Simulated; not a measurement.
# Charge states of Cu_Al in AlN

Cu on an Al site (Cu_Al) in AlN (F4̄3m), in a supercell of 54 atoms, by r²SCAN. Formation energies are given with chemical potentials of the pure elements. For Al that is the Al-rich limit. Other conditions shift all charge states alike, by an amount that depends on the compounds of Cu too. Each straight piece belongs to one charge state, whose charge is the slope; dots mark the transition levels.

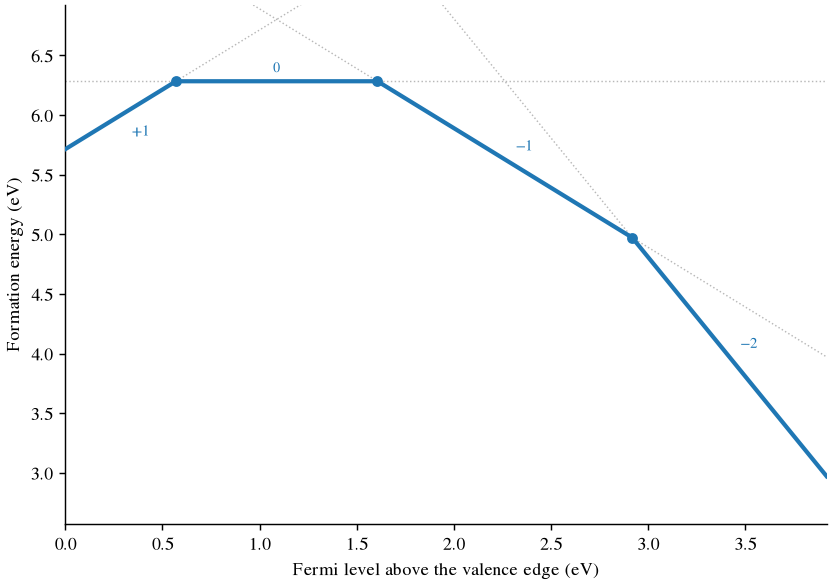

As the Fermi level rises through the gap, the lowest state goes +1 → 0 → −1 → −2. The transition levels are ε(+1/0) = 0.57 eV, ε(0/−1) = 1.61 eV and ε(−1/−2) = 2.92 eV, counted from the valence edge.

```
charge state  formation energy at the valence edge (eV)  at the conduction edge (eV)
          +1                                       5.71                         9.63
           0                                       6.28                         6.28
          −1                                       7.89                         3.97
          −2                                      10.81                         2.97
```

Charge states from +1 to −2 were run. Charged states carry corrections for the periodic images and the potential's zero, of up to 0.86 eV. The gap is 3.92 eV in r²SCAN, as a rule still less than the measured one. Cu is taken from the pure element. If one of its compounds is more stable under these conditions, the defect costs more, by the same amount in every charge state. The host's structure is taken as given; whether AlN has it at room conditions isn't tested.

Unless a measurement is named, the values are calculated.

Measured cost of this study's runs, whether or not they are used above, all on 4 threads of Arm Neoverse V2, shared host:

| run | level | formula | atoms | charge | k-mesh | cutoff | runs | wall time |
| --- | --- | --- | --- | --- | --- | --- | --- | --- |
| relaxation of atoms | r2SCAN | Al26CuN27 | 54 | -2 | 1×1×1 | 500 eV | 1 | 55 s |
| relaxation of atoms | r2SCAN, spin-polarised | Al26CuN27 | 54 | -1 | 1×1×1 | 500 eV | 1 | 4.2 min |
| relaxation of atoms | r2SCAN | Al26CuN27 | 54 | 0 | 1×1×1 | 500 eV | 1 | 3.1 min |
| relaxation of atoms | r2SCAN, spin-polarised | Al26CuN27 | 54 | 0 | 1×1×1 | 500 eV | 1 | 1.9 min |
| relaxation of atoms | r2SCAN, spin-polarised | Al26CuN27 | 54 | +1 | 1×1×1 | 500 eV | 2 | 93 s to 2 min each |
| relaxation of atoms and bands | r2SCAN | AlN | 2 | 0 | 3×3×3 | 500 eV | 1 | 1.7 s |
| SCF, from a saved state | r2SCAN | Al26CuN27 | 54 | -2 | 2×2×2 | 500 eV | 1 | 40 s |
| SCF, from a saved state | r2SCAN | Al26CuN27 | 54 | 0 | 2×2×2 | 500 eV | 5 | 38 to 48 s each |
| SCF and fields at the nuclei, from a saved state | r2SCAN, spin-polarised | Al26CuN27 | 54 | -1 | 2×2×2 | 500 eV | 1 | 1.8 min |
| SCF and fields at the nuclei, from a saved state | r2SCAN, spin-polarised | Al26CuN27 | 54 | 0 | 2×2×2 | 500 eV | 1 | 2 min |
| SCF and fields at the nuclei, from a saved state | r2SCAN, spin-polarised | Al26CuN27 | 54 | +1 | 2×2×2 | 500 eV | 2 | 99 s to 1.7 min each |
| SCF and bands | r2SCAN | AlN | 2 | 0 | 6×6×6 | 500 eV | 1 | 1.3 s |
| place-levels (post-processing) | r2SCAN | Al26CuN27 | 54 | 0 | – | – | 1 | 0.52 s |

Each time is that of one step. Some steps read the files of earlier runs, which need not all be listed here.
